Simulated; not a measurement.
# MgSnO₃: crystal structure

MgSnO₃, trigonal, space group R3̄c (No. 167), a = 5.372 Å and c = 13.819 Å. Cell and atoms were relaxed with PBEsol.

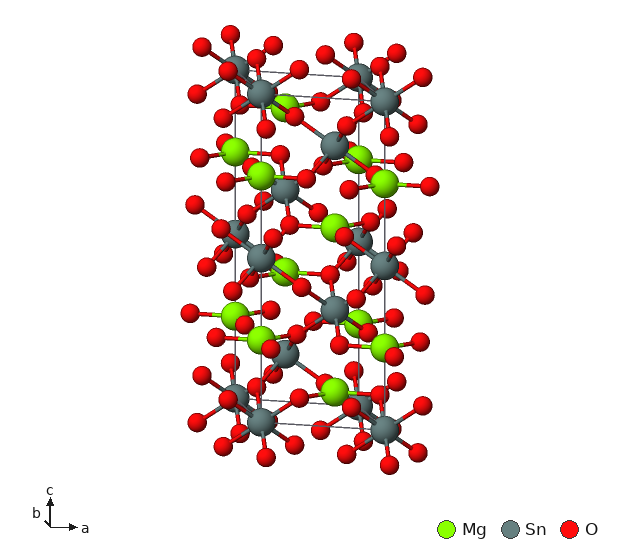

The frame is the conventional cell. Atoms beyond the cell are drawn where they complete the neighbours of those inside.

**By how many O atoms is Mg surrounded, and in which shape?** Three O, in a flat triangle, 1.96 Å away.

**By how many O atoms is Sn surrounded, and in which shape?** Six O, at the corners of an octahedron, 2.06 Å away.

**And seen from O: to which atoms is it bound?** To one Mg and two Sn.

This arrangement was built for the calculation; it isn't taken from a measured crystal.

Cost of the run (cell relaxation, PBEsol, MgSnO3, 10 atoms, k-mesh 6×6×6, cutoff 420 eV): 4.5 s of wall time on 8 threads of Arm Neoverse V2, shared host.
